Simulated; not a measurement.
A series of calculations on Si2H5F3

Part 1: Relaxation

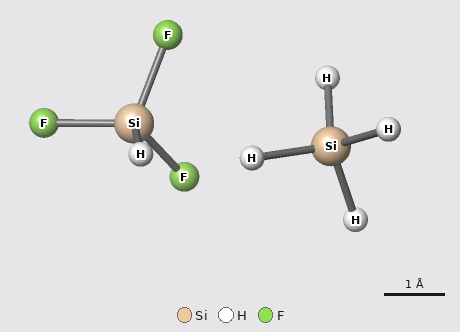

This is the input geometry for a relaxation of Si$_{2}$H$_{5}$F$_{3}$. Style: ball-and-stick. Shown from a free direction.

The run was meant to prepare an end point of a later path (reaction) calculation, from a guessed geometry; whether the relaxed structure still is that end point isn't judged here.

All numbers below come from RKS PBE0-D4/def2-SVP.

Input file:
```yaml
crystal:
  periodic: [false, false, false]
  atoms:
    - { symbol: Si, position_ang: [0.382261, -0.056678, -0.09549] }
    - { symbol: H, position_ang: [0.511195, 0.024092, 1.355099] }
    - { symbol: F, position_ang: [1.799358, 0.094016, -0.825635] }
    - { symbol: F, position_ang: [-0.576754, 1.106631, -0.64708] }
    - { symbol: F, position_ang: [-0.260133, -1.458262, -0.526031] }
    - { symbol: Si, position_ang: [-2.752023, 0.060788, 1.291931] }
    - { symbol: H, position_ang: [-2.899405, -0.749632, 0.043213] }
    - { symbol: H, position_ang: [-3.547814, -0.550607, 2.402243] }
    - { symbol: H, position_ang: [-3.219215, 1.458101, 1.055253] }
    - { symbol: H, position_ang: [-1.33417, 0.07155, 1.703997] }
basis:
  gaussian: { orbitals: def2-SVP }
hamiltonian:
  xc: pbe0
  dispersion: d4
relax:
  f_tol: 0.03
  max_steps: 50
```

Run as
```bash
dft run input.yaml --threads 2 --pin off --max-ram 3072MiB --backend cpu --events-out ev --progress --plain --runs-dir out
```

> Predict the outcome.

The largest move after the best rigid fit is that of H2, 0.80 Å. By element the largest moves are H 0.80 Å, F 0.51 Å, Si 0.29 Å. Among the contacts that change: Si1–Si6 3.430 → 3.991 Å, Si6–H10 1.477 → 1.496 Å, Si1–H2 1.459 → 1.465 Å, Si6–H7 1.496 → 1.490 Å. The energy falls by 4.44 kcal/mol in 10 accepted moves (11 points after the start). Largest force component: 0.67 eV/Å at the start, 0.017 eV/Å at the end. The line search rejected the trial step at point 3 of the run, counted from 0. The run took 31 s on 2 threads of Arm Neoverse V1 (shared host), peak memory 0.22 GiB.

Final geometry:

```xyz
10

Si    0.6626   -0.0490   -0.1678
H     1.2766    0.1247    1.1514
F     1.7414    0.1528   -1.3306
F    -0.5081    1.0200   -0.4053
F     0.0311   -1.5085   -0.3285
Si   -3.0225    0.0550    1.3600
H    -2.9950   -0.7098    0.0811
H    -4.1142   -0.4691    2.2336
H    -3.2504    1.5040    1.0931
H    -1.7182   -0.1202    2.0705
```

The end point in the same view:

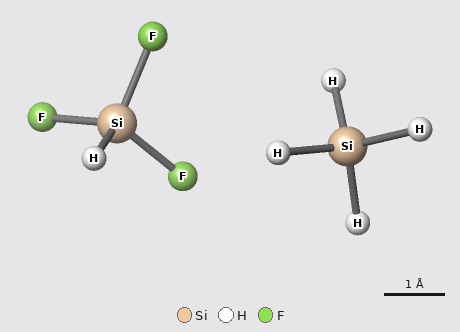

Part 2: Relaxation

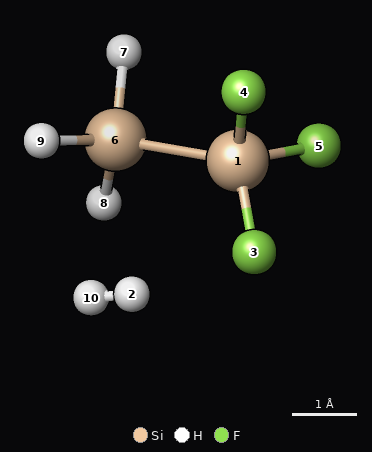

This is the input geometry for a relaxation of Si2H5F3. The picture is a ball-and-stick view, seen at a tilt.

The run was meant to prepare an end point of a later path (reaction) calculation, from a guessed geometry; whether the relaxed structure still is that end point isn't judged here.

Computed with RKS PBE0-D4/def2-SVP.

Input file:
```yaml
crystal:
  periodic: [false, false, false]
  atoms:
    - { symbol: Si, position_ang: [-0.496174, -0.127452, -0.440307] }
    - { symbol: H, position_ang: [-0.03816, 0.377721, 2.144779] }
    - { symbol: F, position_ang: [0.927958, 0.052928, 0.293515] }
    - { symbol: F, position_ang: [-0.566019, 1.04513, -1.541792] }
    - { symbol: F, position_ang: [-0.387621, -1.524091, -1.234153] }
    - { symbol: Si, position_ang: [-2.375809, -0.067777, 0.798703] }
    - { symbol: H, position_ang: [-3.48331, -0.36537, -0.167564] }
    - { symbol: H, position_ang: [-2.371812, -1.101254, 1.873952] }
    - { symbol: H, position_ang: [-2.57309, 1.301247, 1.363544] }
    - { symbol: H, position_ang: [-0.532662, 0.408918, 2.666824] }
basis:
  gaussian: { orbitals: def2-SVP }
hamiltonian:
  xc: pbe0
  dispersion: d4
relax:
  f_tol: 0.03
  max_steps: 50
```

Command:
```bash
dft run input.yaml --threads 2 --pin off --max-ram 3072MiB --backend cpu --events-out ev --progress --plain --runs-dir out
```

Q: Where does the relaxation end?

A: The atom that moves furthest after the best rigid fit is H10 (0.66 Å). Largest moves by element: H 0.66 Å, F 0.23 Å, Si 0.19 Å. Some distances before and after: Si1–Si6 2.252 → 2.325 Å, H2–H10 0.720 → 0.761 Å, Si6–H7 1.500 → 1.492 Å. Bond angles that change, for instance: F3–Si1–Si6 118.9° → 112.7°, Si1–Si6–H8 112.1° → 108.9°, F4–Si1–Si6 108.7° → 111.8°. Over 6 accepted moves (7 points after the start) the energy falls by 0.204 eV. The largest force component goes from 1.3 to 0.0049 eV/Å. The line search rejected the trial step at point 3 of the run, counted from 0.

History of the run:

```csv
step,"E − E(0), eV","largest force component, eV/Å",note
0,0.0000,1.3472,
1,-0.1556,0.2567,
2,-0.1904,0.2122,
3,-0.1816,0.3111,rejected
4,-0.1994,0.0841,
5,-0.2027,0.0881,
6,-0.2031,0.0416,
7,-0.2037,0.0049,
```

The structure at the end:

```xyz
10

Si   -0.5512   -0.1558   -0.6246
H     0.1779    0.4643    2.6050
F     0.7837    0.0690    0.2482
F    -0.5551    0.9810   -1.7610
F    -0.3789   -1.5676   -1.3734
Si   -2.4849   -0.0956    0.6643
H    -3.6455   -0.3430   -0.2396
H    -2.4052   -1.1614    1.7032
H    -2.6033    1.2482    1.2980
H    -0.2342    0.5608    3.2375
```

After the run, drawn alike:

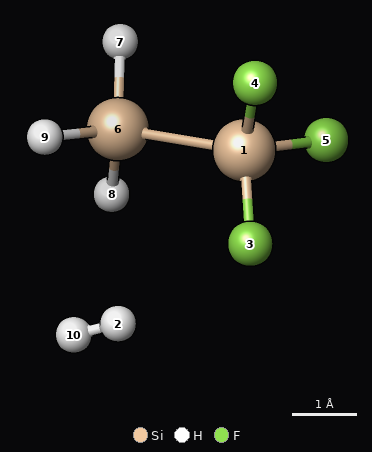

Part 3: Path

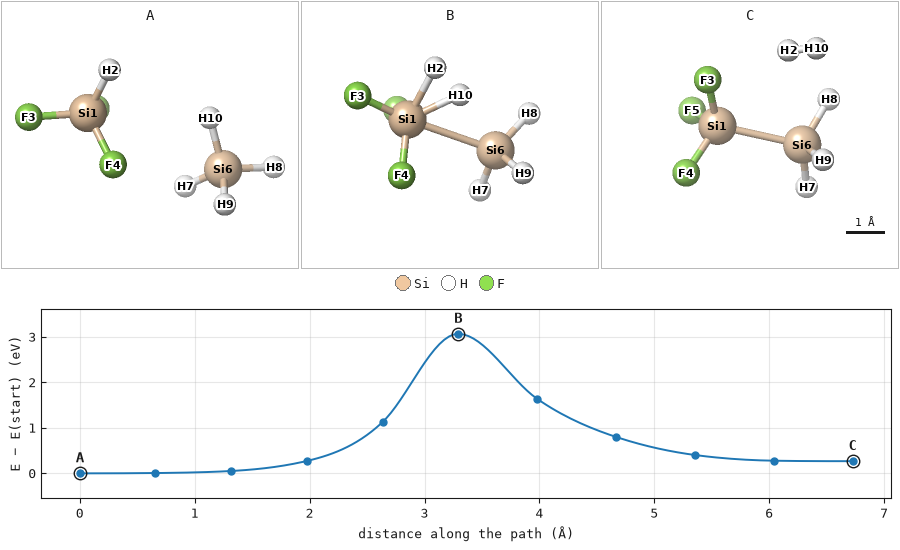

NEB run on Si2H5F3, made up at the start of SiHF3 and SiH₄. Images are numbered from 0 (start) to 10 (end). Frames A to C are images 0, 5, 10. The picture is a ball-and-stick view, seen from a free direction.

Method: RKS PBE0-D4/def2-SVP. Set-up: 9 movable images; climbing image; force threshold 0.03 eV/Å; iteration limit 58; starting path through a guess of the saddle point.

Question: Read off the barrier and say what moves.

Answer: The energy climbs by 3.07 eV to image 5 and then falls by 2.80 eV, so the end point sits at +0.27 eV. Breaking: Si1–H2 (1.47 → 1.72 at the top → 3.37 Å), Si6–H10 (1.50 → 1.98 at the top → 3.48 Å). Forming: H2–H10 (3.14 → 1.06 at the top → 0.76 Å), Si1–Si6 (3.99 → 2.55 at the top → 2.32 Å). The band converged in 20 iterations. The largest component of the band force went from 11 to 0.03 eV/Å. The climbing image converged on the top of the path. Its vibrational analysis gives 2 imaginary modes over 30i cm⁻¹, so it isn't confirmed as a transition state.

Limits of the set-up: the start holds two separate molecules, 3.0 Å apart at their closest, whose relative position is a soft coordinate.

The run took 7.8 min on 2 threads of Arm Neoverse V1, on a shared host, peak memory 0.26 GiB.
